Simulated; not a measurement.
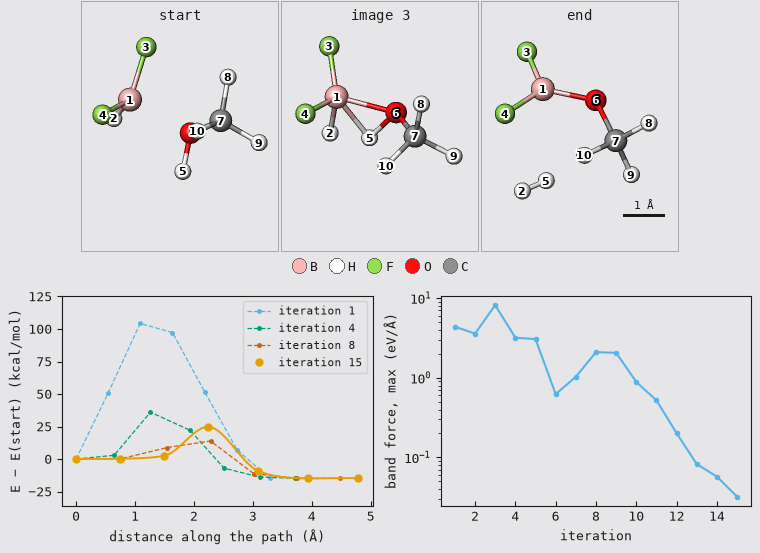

A search for the minimum-energy path of CH$_{5}$BF$_{2}$O by the nudged elastic band. Images are numbered from 0 (start) to 6 (end). The plot follows the band through its iterations. Style: ball-and-stick. Shown at a tilt.

All numbers below come from RKS PBE0-D4/def2-SVP.

Input
```yaml
crystal:
  periodic: [false, false, false]
  atoms:
    - {symbol: B, position_ang: [-0.685027, -0.063178, -1.215993]}
    - {symbol: H, position_ang: [-0.255241, 0.306936, -2.280199]}
    - {symbol: F, position_ang: [-1.740238, 0.607781, -0.690424]}
    - {symbol: F, position_ang: [-0.736855, -1.414964, -1.023295]}
    - {symbol: H, position_ang: [1.394590, 0.014440, -0.502675]}
    - {symbol: O, position_ang: [0.583199, 0.413469, -0.168781]}
    - {symbol: C, position_ang: [0.402463, 0.082896, 1.220552]}
    - {symbol: H, position_ang: [-0.520213, 0.568134, 1.525750]}
    - {symbol: H, position_ang: [1.242608, 0.480643, 1.788321]}
    - {symbol: H, position_ang: [0.314711, -0.996158, 1.346847]}
basis:
  gaussian: {orbitals: def2-SVP}
hamiltonian: {xc: pbe0, dispersion: d4}
neb:
  images: 5
  climbing: true
  max_iterations: 40
  initial_path: idpp
  final_atoms:
    - {symbol: B, position_ang: [-1.161234, 0.202645, -0.504925]}
    - {symbol: H, position_ang: [1.269953, -0.373429, -2.149087]}
    - {symbol: F, position_ang: [-1.836942, 1.002876, -1.309186]}
    - {symbol: F, position_ang: [-1.255550, -1.106484, -0.710874]}
    - {symbol: H, position_ang: [1.415381, 0.338592, -1.976224]}
    - {symbol: O, position_ang: [-0.427483, 0.734779, 0.479214]}
    - {symbol: C, position_ang: [0.344762, -0.055528, 1.365426]}
    - {symbol: H, position_ang: [0.125651, 0.262099, 2.385290]}
    - {symbol: H, position_ang: [1.403474, 0.113244, 1.160757]}
    - {symbol: H, position_ang: [0.121987, -1.118796, 1.259712]}
```

Run as
```bash
dft run in.yaml --threads 4 --pin off --events-out ev --progress --plain --max-ram 9574MiB
```

Question: Did the band converge, and can the barrier be trusted?

Answer: The run is converged, with reservations. The band converged in 15 iterations. The largest component of the band force went from 4.4 to 0.032 eV/Å. The climbing image converged on the top of the path. The largest force component is 0.50 eV/Å at the start and 0.49 eV/Å at the end; unless such forces sit on atoms held in place, that end is no minimum, and the barrier measured from it can be far off. The first iteration put the highest image at 104.3 kcal/mol. The energy climbs by 24.7 kcal/mol to image 3 and then falls by 39.6 kcal/mol, so the end point sits at −14.8 kcal/mol.

The run behind this (10 atoms in its input) took 4.7 min of wall time on 4 threads of Intel Xeon at 2.5 GHz. The host was shared, so the time is rough. The program was a development build.
